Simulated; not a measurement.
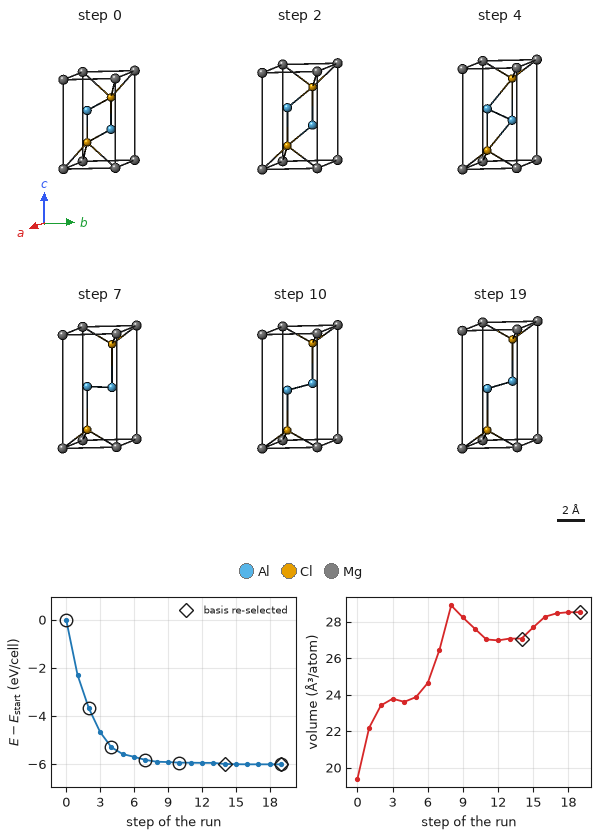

Frames of a relaxation of crystalline MgAl2Cl2 (a generated structure, set up in P-3m1), marked on the history of the run. A ball-and-stick model of the cell of the calculation, seen from a free direction.

Method: DFT, PAW plane waves, PBE.

The input:
```yaml
crystal:
  lattice:
    - [4.020781, 0.0, 0.0]
    - [-2.010391, 3.482102, 0.0]
    - [0.0, 0.0, 6.925936]
  atoms:
    - { symbol: Al, position: [0.33333, 0.66667, 0.3773] }
    - { symbol: Al, position: [0.66667, 0.33333, 0.6227] }
    - { symbol: Cl, position: [0.33333, 0.66667, 0.7346] }
    - { symbol: Cl, position: [0.66667, 0.33333, 0.2654] }
    - { symbol: Mg, position: [0.0, 0.0, 0.0] }
  symmetry: { tolerance: 0.0003 }
kpoints:
  mp_grid: { grid: [5, 5, 3], shift: [0, 0, 0] }
magnetization:
  spin_polarized: false
scf:
  occupations: { method: tetrahedron_uncorrected }
hamiltonian:
  pseudopotentials: { kind: paw }
  xc: pbe
basis:
  ecutwfc: 420
output:
  forces: true
  stress: true
  eigenvalues: true
  write_density: true
  write_potential: true
  elf: true
  volumetric_format: npy
relax:
  max_steps: 40
  cell: {}
```

Launched with:
```bash
dft run input.yaml --threads 1 --pin off --max-ram 2560MiB --backend cpu --events-out ev --progress --plain --runs-dir out
```

**What happens along the run?**

Over 17 accepted moves (19 points after the start) the energy falls by 6.006 eV per cell of the calculation. The largest force component goes from 3.4 to 0.0045 eV/Å. The pressure goes from 18.67 to 0.01 GPa. The SCF was repeated twice at an unchanged geometry on a basis and grid sized afresh for the cell, which shifted the energy by 44.4 meV per cell of the calculation at most. The largest moves relative to the cell, 1.28 Å, are those of Al1 and Al2. Al2 goes along −c. Largest moves by element: Al 1.28 Å, Cl 1.26 Å. Mg stays in place. The drawn cell changes as follows: a = b 4.021 → 4.248 Å (+5.6 %), c 6.926 → 9.127 Å (+31.8 %); the volume changes by +47.1 %. Some distances before and after: Al1–Cl4 2.447 → 4.322 Å, Al1–Cl3 2.475 → 3.235 Å, Al1–Al2 2.877 → 2.474 Å, Cl3–Mg5 2.961 → 2.716 Å. Near contacts open: Al1–Cl4 (2.45 → 4.32 Å), Al2–Cl3 (2.45 → 4.32 Å). Among the angles between lasting bonds that change: Cl3–Mg5–Cl4 94.5° → 77.1°, Mg5–Cl3–Mg5 85.5° → 102.9°, Cl3–Mg5–Cl3 85.5° → 102.9°. The space group stays P-3m1 (No. 164). The run took roughly 40 core-seconds on a shared host. Energy changes below include the shifts from bases selected anew. From step 0 to 2: Cl atoms move most (0.39 Å), volume +20.7 %, energy −3.674 eV per cell of the calculation. From step 2 to 4: Cl atoms move most (0.44 Å), volume +0.8 %, energy −1.624 eV per cell of the calculation. From step 4 to 7: Al atoms move most (0.47 Å), volume +12.1 %, energy −0.523 eV per cell of the calculation. From step 7 to 10: Al atoms move most (0.30 Å), volume +4.4 %, energy −0.114 eV per cell of the calculation. From step 10 to 19: Cl atoms move most (0.03 Å), volume +3.2 %, energy −70.5 meV per cell of the calculation.
